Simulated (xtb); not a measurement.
# Geometry relaxation, with input and output: CH4Cl2OSi (part 1 of 4)

System: CH4Cl2OSi.
Method: GFN2-xTB (xtb 6.7.1).

The geometry: force field.

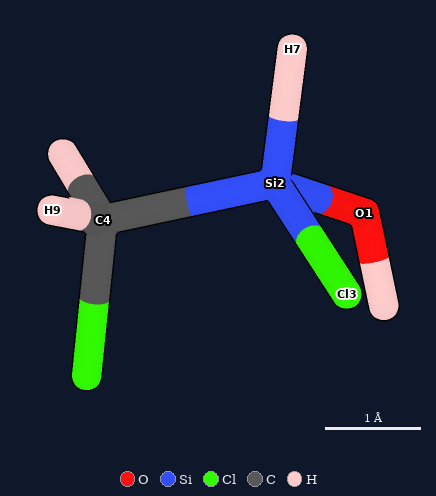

*The structure as given in the input (stick view, seen at a tilt; atoms are numbered from 1 in the order of the input).*

Bond lengths as drawn: Cl–Si 2.04 Å, C–Cl 1.80 Å, C–H 1.04 to 1.10 Å, C–Si 1.87 Å, H–O 1.01 Å, H–Si 1.49 Å and O–Si 1.60 Å.

Summary:

| quantity | value |
| --- | --- |
| outcome | converged |
| electrons treated | 32 |
| total energy | −19.162098 hartree |
| dispersion energy | −0.006754 hartree |
| basis functions | 42 |
| HOMO | −11.03 eV |
| LUMO | −5.30 eV |
| zero-point energy | 0.051098 hartree |
| dipole moment | 1.75 D |
| wavenumbers, lowest and highest | 36 and 3621 cm⁻¹ |
| hardware | 1 thread of Intel Xeon @ 2.50GHz (Skylake/Cascade Lake), 64 GiB of memory available, shared host |
| wall time | 0.72 s |
| peak memory | 0.07 GiB |

Input (mol.xyz):
```
9

O     -1.68850     0.69550     0.10460
Si    -0.18230     0.44660     0.58790
Cl     0.78290     2.18870     0.13980
C      0.71870    -0.97420    -0.22490
Cl     0.44830    -0.89690    -2.00740
H     -1.82050     1.10240    -0.81200
H     -0.13550     0.31030     2.06840
H      0.24450    -1.91630     0.09400
H      1.72090    -1.00240     0.03260
```

Command:
```bash
xtb mol.xyz --ohess --json --chrg 0 | tee mol.out
```

Log:
```
* xtb version 6.7.1
   ID    Z sym.   atoms
    1    8 O      1
    2   14 Si     2
    3   17 Cl     3, 5
    4    6 C      4
    5    1 H      6-9

           -------------------------------------------------
          |                Calculation Setup                |
           -------------------------------------------------

          program call               : xtb mol.xyz --ohess --json --chrg 0
          coordinate file            : mol.xyz
          omp threads                :                     1

           -------------------------------------------------
          |                 G F N 2 - x T B                 |
           -------------------------------------------------

      * Hamiltonian:
        H0-scaling (s, p, d)           1.850000    2.230000    2.230000
        zeta-weighting                 0.500000
      * Dispersion:
        s8                             2.700000
        a1                             0.520000
        a2                             5.000000
        s9                             5.000000
      * Repulsion:
        kExp                           1.500000    1.000000
        rExp                           1.000000
      * Coulomb:
        alpha                          2.000000
        third order                    shell-resolved
        anisotropic                    true
        a3                             3.000000
        a5                             4.000000
        cn-shift                       1.200000
        cn-exp                         4.000000
        max-rad                        5.000000

          ...................................................
          :                      SETUP                      :
          :.................................................:
          :  # basis functions                  42          :
          :  # atomic orbitals                  39          :
          :  # shells                           17          :
          :  # electrons                        32          :
          :  max. iterations                   250          :
          :  Hamiltonian                  GFN2-xTB          :
          :  restarted?                      false          :
          :  GBSA solvation                  false          :
          :  PC potential                    false          :
          :  electronic temp.          300.0000000     K    :
          :  accuracy                    1.0000000          :
          :  -> integral cutoff          0.2500000E+02      :
          :  -> integral neglect         0.1000000E-07      :
          :  -> SCF convergence          0.1000000E-05 Eh   :
          :  -> wf. convergence          0.1000000E-03 e    :
          :  Broyden damping             0.4000000          :
          :  net charge                          0          :
          :  unpaired electrons                  0          :
          ...................................................

 iter      E             dE          RMSdq      gap      omega  full diag
   1    -19.1666065 -0.191666E+02  0.719E+00    6.12       0.0  T
   2    -19.2407032 -0.740967E-01  0.355E+00    5.66       1.0  T
   3    -19.2415759 -0.872688E-03  0.244E+00    5.97       1.0  T
   4    -19.2498693 -0.829337E-02  0.866E-01    5.74       1.0  T
   5    -19.2492668  0.602462E-03  0.802E-01    5.89       1.0  T
   6    -19.2509795 -0.171267E-02  0.295E-01    5.86       1.0  T
   7    -19.2512962 -0.316674E-03  0.129E-01    5.82       1.0  T
   8    -19.2513119 -0.157225E-04  0.583E-02    5.83       1.0  T
   9    -19.2513111  0.812531E-06  0.551E-02    5.82       1.0  T
  10    -19.2513251 -0.140363E-04  0.144E-02    5.83       2.3  T
  11    -19.2513245  0.561743E-06  0.143E-02    5.83       2.3  T
  12    -19.2513256 -0.107808E-05  0.408E-03    5.83       8.2  T
  13    -19.2513257 -0.420994E-07  0.258E-03    5.83      12.9  T
  14    -19.2513257 -0.258091E-07  0.805E-04    5.83      41.4  T
  15    -19.2513257 -0.214082E-08  0.435E-04    5.83      76.7  T

   *** convergence criteria satisfied after 15 iterations ***

         #    Occupation            Energy/Eh            Energy/eV
      -------------------------------------------------------------
         1        2.0000           -1.0552504             -28.7148
       ...           ...                  ...                  ...
        10        2.0000           -0.5046594             -13.7325
        11        2.0000           -0.4640121             -12.6264
        12        2.0000           -0.4554796             -12.3942
        13        2.0000           -0.4337802             -11.8038
        14        2.0000           -0.4331758             -11.7873
        15        2.0000           -0.4195312             -11.4160
        16        2.0000           -0.4079808             -11.1017 (HOMO)
        17                         -0.1938778              -5.2757 (LUMO)
        18                         -0.1917463              -5.2177
        19                         -0.1411605              -3.8412
        20                         -0.1318990              -3.5892
        21                         -0.0424437              -1.1550
       ...                                ...                  ...
        39                          0.8186761              22.2773
      -------------------------------------------------------------
                  HL-Gap            0.2141030 Eh            5.8260 eV
             Fermi-level           -0.3009293 Eh           -8.1887 eV

 SCC (total)                   0 d,  0 h,  0 min,  0.013 sec
 SCC setup                      ...        0 min,  0.000 sec (  0.661%)
 Dispersion                     ...        0 min,  0.000 sec (  0.332%)
 classical contributions        ...        0 min,  0.000 sec (  0.120%)
 integral evaluation            ...        0 min,  0.002 sec ( 13.601%)
 iterations                     ...        0 min,  0.008 sec ( 60.066%)
 molecular gradient             ...        0 min,  0.003 sec ( 24.296%)
 printout                       ...        0 min,  0.000 sec (  0.828%)

         :::::::::::::::::::::::::::::::::::::::::::::::::::::
         ::                     SUMMARY                     ::
         :::::::::::::::::::::::::::::::::::::::::::::::::::::
         :: total energy             -19.152432950347 Eh    ::
         :: gradient norm              0.089283692207 Eh/a0 ::
         :: HOMO-LUMO gap              5.826038252259 eV    ::
         ::.................................................::
         :: SCC energy               -19.251318747737 Eh    ::
         :: -> isotropic ES            0.047953083733 Eh    ::
         :: -> anisotropic ES          0.000304505501 Eh    ::
         :: -> anisotropic XC          0.001636143026 Eh    ::
         :: -> dispersion             -0.006740935422 Eh    ::
         :: repulsion energy           0.098885797389 Eh    ::
         :: add. restraining           0.000000000000 Eh    ::
         :: total charge              -0.000000000000 e     ::
         :::::::::::::::::::::::::::::::::::::::::::::::::::::

      -----------------------------------------------------------
     |                   =====================                   |
     |                        A N C O P T                        |
     |                   =====================                   |
     |               Approximate Normal Coordinate               |
     |                Rational Function Optimizer                |
      -----------------------------------------------------------
      -----------------------------------------------------------
     |                   =====================                   |
     |                        A N C O P T                        |
     |                   =====================                   |
     |               Approximate Normal Coordinate               |
     |                Rational Function Optimizer                |
      -----------------------------------------------------------

          ...................................................
          :                      SETUP                      :
          :.................................................:
          :   optimization level            normal          :
          :   max. optcycles                   200          :
          :   ANC micro-cycles                  20          :
          :   degrees of freedom                21          :
          :.................................................:
          :   RF solver                   davidson          :
          :   write xtbopt.log                true          :
          :   linear?                        false          :
          :   energy convergence         0.5000000E-05 Eh   :
          :   grad. convergence          0.1000000E-02 Eh/α :
          :   maxmium RF displ.          1.0000000          :
          :   Hlow (freq-cutoff)         0.1000000E-01      :
          :   Hmax (freq-cutoff)         5.0000000          :
          :   S6 in model hess.         20.0000000          :
          ...................................................

generating ANC from exact Hessian ...
Using Lindh-Hessian (1995)
 Shifting diagonal of input Hessian by    5.1939344414346344E-003
 Lowest  eigenvalues of input Hessian
    0.000000    0.000000    0.000000    0.000000    0.000000    0.000000
    0.010000    0.013141    0.014279    0.018660    0.021885    0.033135
    0.040713    0.050150    0.070621    0.080810    0.110540    0.148252
 Highest eigenvalues
    0.558599    0.903337    1.006569    1.060309    1.213726    1.811118

........................................................................
.............................. CYCLE    1 ..............................
........................................................................

 iter      E             dE          RMSdq      gap      omega  full diag
   1    -19.2513257 -0.192513E+02  0.345E-04    5.83       0.0  T
   2    -19.2513257 -0.383704E-09  0.198E-04    5.83     168.6  T
   3    -19.2513257 -0.188720E-09  0.136E-04    5.83     245.8  T
     SCC iter.                  ...        0 min,  0.002 sec
     gradient                   ...        0 min,  0.003 sec
 * total energy  :   -19.1524330 Eh     change       -0.8747207E-09 Eh
   gradient norm :     0.0892821 Eh/α   predicted     0.0000000E+00 (-100.00%)
   displ. norm   :     0.2673307 α      lambda       -0.1154826E-01
   maximum displ.:     0.1226989 α      in ANC's #7, #8, #11, ...

........................................................................
.............................. CYCLE    2 ..............................
........................................................................

 iter      E             dE          RMSdq      gap      omega  full diag
   1    -19.2552916 -0.192553E+02  0.925E-01    5.87       0.0  T
   2    -19.2553610 -0.693806E-04  0.575E-01    5.88       1.0  T
   3    -19.2553202  0.407790E-04  0.165E-01    5.85       1.0  T
   4    -19.2553965 -0.762597E-04  0.671E-02    5.87       1.0  T
   5    -19.2554015 -0.503536E-05  0.457E-02    5.86       1.0  T
   6    -19.2554043 -0.278949E-05  0.237E-02    5.87       1.4  T
   7    -19.2554055 -0.116050E-05  0.185E-02    5.87       1.8  T
   8    -19.2554071 -0.156495E-05  0.112E-02    5.86       3.0  T
   9    -19.2554074 -0.317503E-06  0.300E-03    5.86      11.1  T
  10    -19.2554074 -0.135717E-07  0.163E-03    5.86      20.4  T
  11    -19.2554074 -0.697282E-08  0.831E-04    5.86      40.1  T
  12    -19.2554074 -0.201587E-08  0.343E-04    5.86      97.3  T
     SCC iter.                  ...        0 min,  0.007 sec
     gradient                   ...        0 min,  0.003 sec
 * total energy  :   -19.1599780 Eh     change       -0.7545032E-02 Eh
   gradient norm :     0.0321520 Eh/α   predicted    -0.6186783E-02 ( -18.00%)
   displ. norm   :     0.1938751 α      lambda       -0.2501956E-02
   maximum displ.:     0.1065121 α      in ANC's #7, #3, #4, ...

........................................................................
.............................. CYCLE    3 ..............................
........................................................................

 iter      E             dE          RMSdq      gap      omega  full diag
   1    -19.2589725 -0.192590E+02  0.486E-01    5.78       0.0  T
   2    -19.2590071 -0.345601E-04  0.297E-01    5.79       1.0  T
   3    -19.2590047  0.235933E-05  0.976E-02    5.78       1.0  T
   4    -19.2590094 -0.470320E-05  0.401E-02    5.79       1.0  T
   5    -19.2590165 -0.709372E-05  0.238E-02    5.79       1.4  T
   6    -19.2590167 -0.241387E-06  0.995E-03    5.79       3.4  T
   7    -19.2590169 -0.142135E-06  0.704E-03    5.79       4.7  T
   8    -19.2590170 -0.142831E-06  0.277E-03    5.79      12.0  T
   9    -19.2590170 -0.222759E-07  0.146E-03    5.79      22.8  T
  10    -19.2590170 -0.242295E-08  0.910E-04    5.79      36.6  T
  11    -19.2590170 -0.988962E-09  0.247E-04    5.79     134.8  T
     SCC iter.                  ...        0 min,  0.006 sec
     gradient                   ...        0 min,  0.003 sec
 * total energy  :   -19.1613333 Eh     change       -0.1355279E-02 Eh
   gradient norm :     0.0065081 Eh/α   predicted    -0.1297999E-02 (  -4.23%)
   displ. norm   :     0.1285345 α      lambda       -0.3883798E-03
   maximum displ.:     0.0688686 α      in ANC's #3, #5, #7, ...

........................................................................
.............................. CYCLE    4 ..............................
........................................................................

 iter      E             dE          RMSdq      gap      omega  full diag
   1    -19.2584244 -0.192584E+02  0.256E-01    5.76       0.0  T
   2    -19.2584276 -0.318702E-05  0.168E-01    5.76       1.0  T
   3    -19.2584269  0.677277E-06  0.276E-02    5.76       1.2  T
   4    -19.2584291 -0.220400E-05  0.131E-02    5.76       2.5  T
   5    -19.2584294 -0.270550E-06  0.811E-03    5.76       4.1  T
   6    -19.2584294 -0.472665E-07  0.500E-03    5.76       6.7  T
   7    -19.2584295 -0.489659E-07  0.295E-03    5.76      11.3  T
   8    -19.2584295 -0.322397E-07  0.158E-03    5.76      21.1  T
   9    -19.2584295 -0.636744E-08  0.650E-04    5.76      51.3  T
  10    -19.2584295 -0.727855E-09  0.350E-04    5.76      95.2  T
     SCC iter.                  ...        0 min,  0.005 sec
     gradient                   ...        0 min,  0.003 sec
 * total energy  :   -19.1616222 Eh     change       -0.2889248E-03 Eh
   gradient norm :     0.0060139 Eh/α   predicted    -0.1973979E-03 ( -31.68%)
   displ. norm   :     0.1743309 α      lambda       -0.3405767E-03
   maximum displ.:     0.1200390 α      in ANC's #3, #5, #8, ...

........................................................................
.............................. CYCLE    5 ..............................
........................................................................

 iter      E             dE          RMSdq      gap      omega  full diag
   1    -19.2578583 -0.192579E+02  0.236E-01    5.74       0.0  T
   2    -19.2578611 -0.279664E-05  0.154E-01    5.74       1.0  T
   3    -19.2578619 -0.821844E-06  0.255E-02    5.74       1.3  T
   4    -19.2578627 -0.777159E-06  0.140E-02    5.74       2.4  T
   5    -19.2578628 -0.166115E-06  0.100E-02    5.74       3.3  T
   6    -19.2578630 -0.145404E-06  0.555E-03    5.74       6.0  T
   7    -19.2578630 -0.562385E-07  0.334E-03    5.74      10.0  T
   8    -19.2578631 -0.364742E-07  0.102E-03    5.74      32.7  T
   9    -19.2578631 -0.268339E-08  0.424E-04    5.74      78.5  T
  10    -19.2578631 -0.281545E-09  0.290E-04    5.74     114.8  T
     SCC iter.                  ...        0 min,  0.005 sec
     gradient                   ...        0 min,  0.003 sec
 * total energy  :   -19.1617815 Eh     change       -0.1593355E-03 Eh
   gradient norm :     0.0126117 Eh/α   predicted    -0.1754624E-03 (  10.12%)
   displ. norm   :     0.0183201 α      lambda       -0.1290238E-03
   maximum displ.:     0.0125123 α      in ANC's #2, #19, #11, ...

........................................................................
.............................. CYCLE    6 ..............................
........................................................................
```
